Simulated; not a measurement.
## Electronic structure of BrGaH₄N₂···H₂O in real space

```xyz
11

Ga    0.1597    0.6685   -0.5428
O    -0.3151   -0.0034    2.3146
H    -1.0314   -0.1374    1.6730
N     1.6990    0.0449   -1.2378
H     1.8216   -0.9520   -1.3824
H     2.5640    0.4740   -0.9267
N    -1.5115   -0.0648   -0.4667
H    -1.7081   -0.9085   -0.9986
H    -2.2924    0.5834   -0.5454
Br    0.1557    2.8678    0.3982
H    -0.2698    0.9795    2.3554
```

Not at a stationary point (largest force 1.1 eV/Å).

These are results of RKS PBE0-D4/def2-SVP, not measurements.

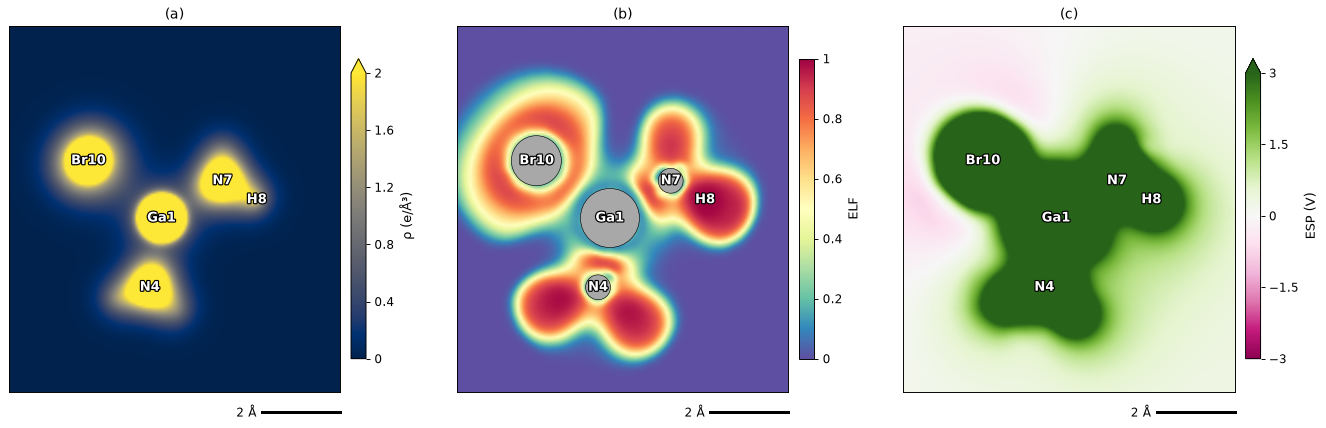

Figure 1. (a) total electron density; (b) electron localisation function; (c) molecular electrostatic potential on the plane of atoms N4, Ga1 and N7. Grey discs cover the atomic cores in the ELF map.

> What do the fields say about this system?

The section cuts through Ga, N, H and Br sites.
Ga–N (1.80 Å): ρ is about 0.95 e/Å³ halfway; the ELF peaks at about 0.85 in the valence shell of N, 0.6 Å from its nucleus, and is about 0.35 at the midpoint.
Ga–Br (2.39 Å): ρ is about 0.54 e/Å³ halfway, with its minimum of 0.47 e/Å³ about 1.0 Å from Ga; the ELF peaks at about 0.80 in the valence shell of Br, 1.0 Å from its nucleus, and is about 0.65 at the midpoint.
N–H (1.02 Å): the density is about 2.7 e/Å³ at the midpoint; the ELF climbs to about 1 towards the hydrogen, as it does in any bond to H: a covalent bond by its length.
The ELF also peaks beside Br10, away from the bonds: lone-pair regions.
Outside the dense part of the complex the potential is most negative (−0.7 V) near Br10.

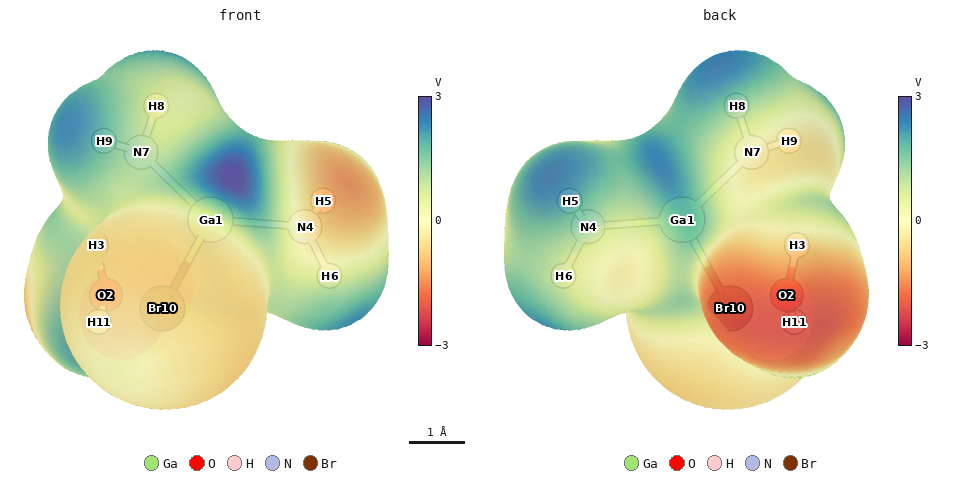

Figure 2. The molecular electrostatic potential painted on the density surface at 0.004 e/bohr³, seen from the front and from behind; the colour scale runs from red (negative) to blue (positive).

> Where is the surface potential most negative and most positive?

The most negative region (about −2.2 V) lies over O2, the most positive (about +2.8 V) over Ga1. O2 is a likely acceptor of a hydrogen bond.

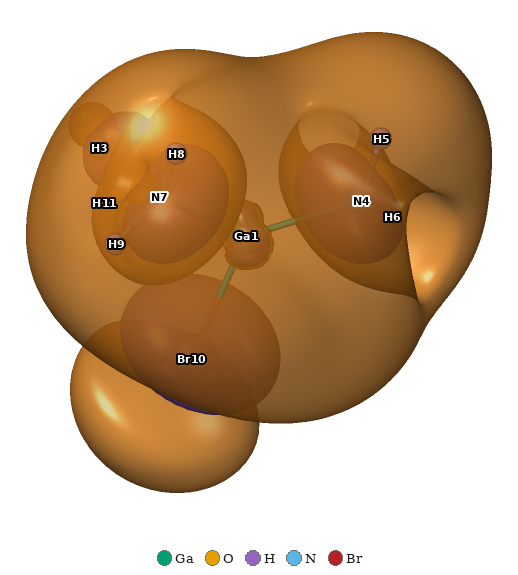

Figure 3. The LUMO at ±0.04 Å⁻³ᐟ² (orange and purple are the two phases), seen from one side.

> Describe this orbital and give its energy.

It lies mainly on Ga1 (about 40 %), Br10 (about 20 %), N7 (about 10 %) and N4 (about 10 %). Its energy is −0.44 eV.

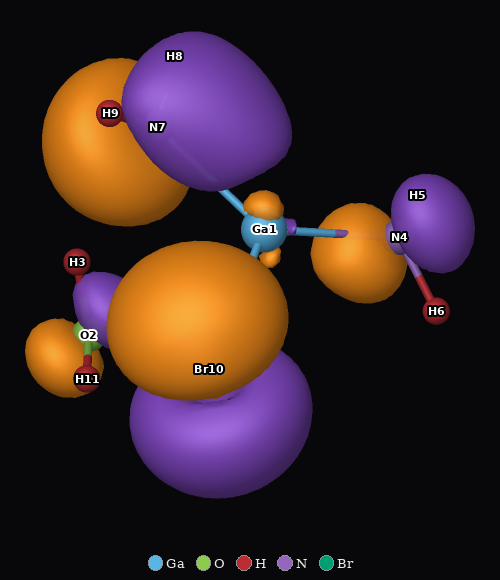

Figure 4. The HOMO−1 at ±0.1 Å⁻³ᐟ² (orange and purple are the two phases), seen across its widest extent.

> Where does this orbital lie, and at what energy?

By Hirshfeld shares it lies mainly on Br10 (about 40 %), N7 (about 35 %) and Ga1 (about 5 %); largely a combination of lone pairs on Br10 and N7. Its energy is −7.84 eV.

Run time: a run of the PBE0-D4/def2-SVP relaxation behind this (11 atoms in its input) took 38 s of wall time on 4 threads of Arm Neoverse V2, with a peak memory of 0.41 GiB. Command: `dft run input.yaml --threads 4 --pin off --max-ram 5120MiB --backend cpu --events-out ev --progress --plain --runs-dir out`. The host was shared, and the program was a development build.
